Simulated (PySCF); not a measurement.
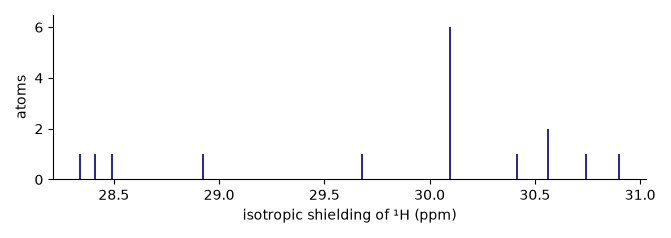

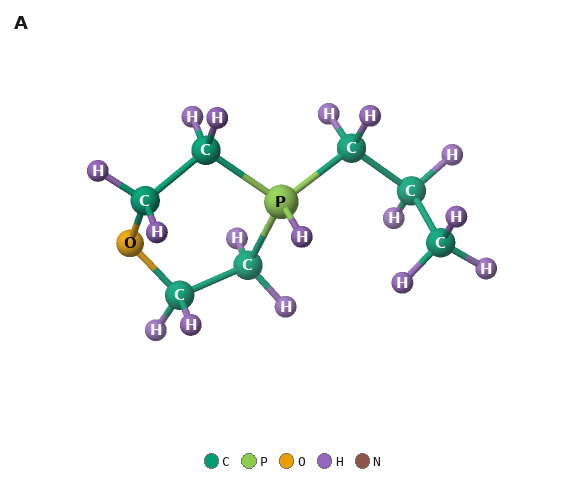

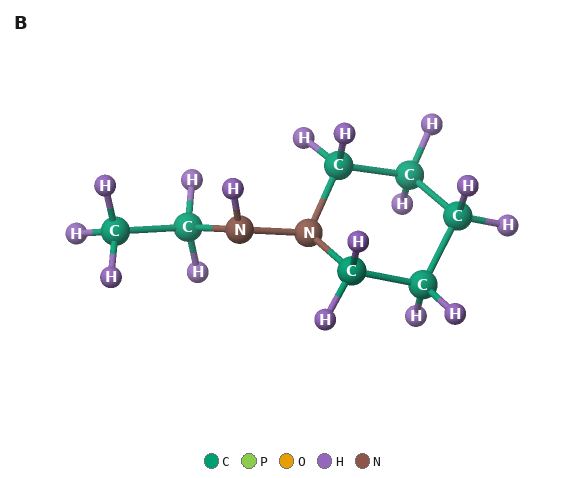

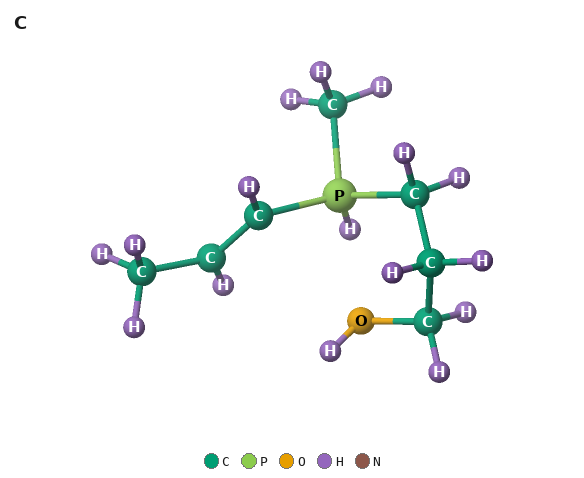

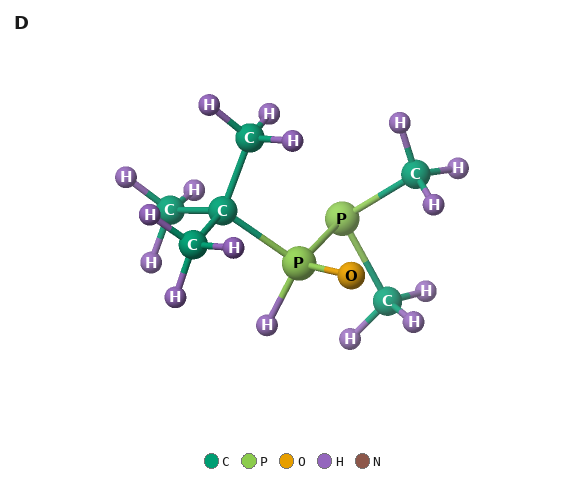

The sticks are computed shieldings of one of the molecules, for one fixed geometry (GFN2-xTB) with near-equal lines merged to their mean. Low shielding means a high chemical shift. Method: GIAO PBE0/pcSseg-1 NMR shielding, non-relativistic, gas phase (PySCF 2.14.0).

**Match the spectrum to a structure.**

B, `CCNN1CCCCC1`. Its 16 H atoms give lines at 28.34, 28.41, 28.49, 28.92, 29.68, 30.10 (6 atoms), 30.42, 30.56 (2 atoms), 30.74, 30.90 ppm.

The geometry is semi-empirical. Around P such bond lengths and angles can be off by a tenth of an ångström or more and by several degrees, and values that hang on the shape move with them.

Timing: 4 timed runs behind this (PBE0/pcSseg-1 NMR shielding; inputs of 25 atoms) needed 2.3 to 3.2 min of wall time each, on one thread (processor not recorded).
